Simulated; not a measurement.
# Hf/AlN/Mg, plane by plane

A film of AlN between Hf and Mg, with empty space beyond the electrodes. The atoms were relaxed with PBE.

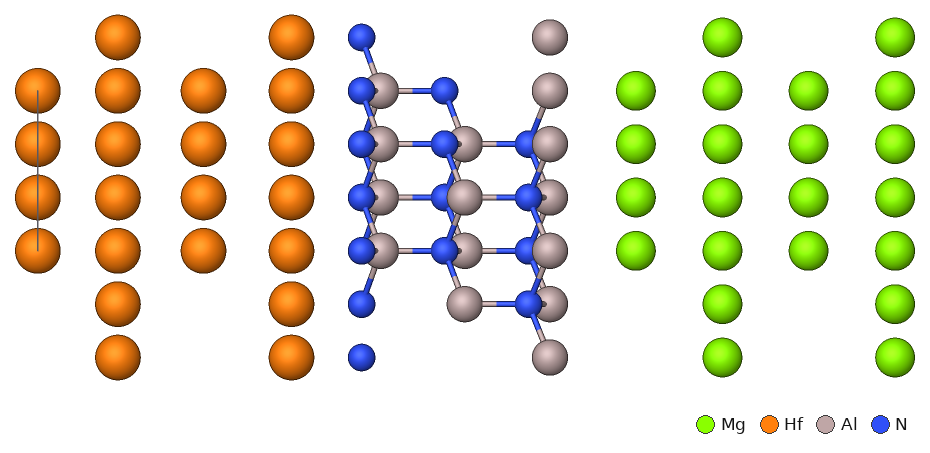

AlN has the zinc-blende structure here. Left to right the picture shows four planes of Hf, six planes that each hold Al or N, and four planes of Mg. From its first to its last plane the AlN film measures 5.65 Å. Next to it the electrodes' nearest planes stand 2.10 Å away on the left and 2.58 Å on the right. To share one net in the plane, the materials are stretched (+) or compressed (−) along the interface: AlN by +2.9 % and Mg by +0.3 %.

| plane | atoms | distance to the next (Å) |
| --- | --- | --- |
| 1 | 1 Hf | 2.40 |
| 2 | 1 Hf | 2.57 |
| 3 | 1 Hf | 2.64 |
| 4 | 1 Hf | 2.10 |
| 5 | 1 N | 0.58 |
| 6 | 1 Al | 1.91 |
| 7 | 1 N | 0.61 |
| 8 | 1 Al | 1.91 |
| 9 | 1 N | 0.64 |
| 10 | 1 Al | 2.58 |
| 11 | 1 Mg | 2.60 |
| 12 | 1 Mg | 2.58 |
| 13 | 1 Mg | 2.60 |
| 14 | 1 Mg |  |

Run time: 41 s on 4 threads of Arm Neoverse V2, shared host (relaxation of atoms, PBE, Hf4Mg4Al3N3, 14 atoms, k-mesh 8×8×1, cutoff 420 eV).
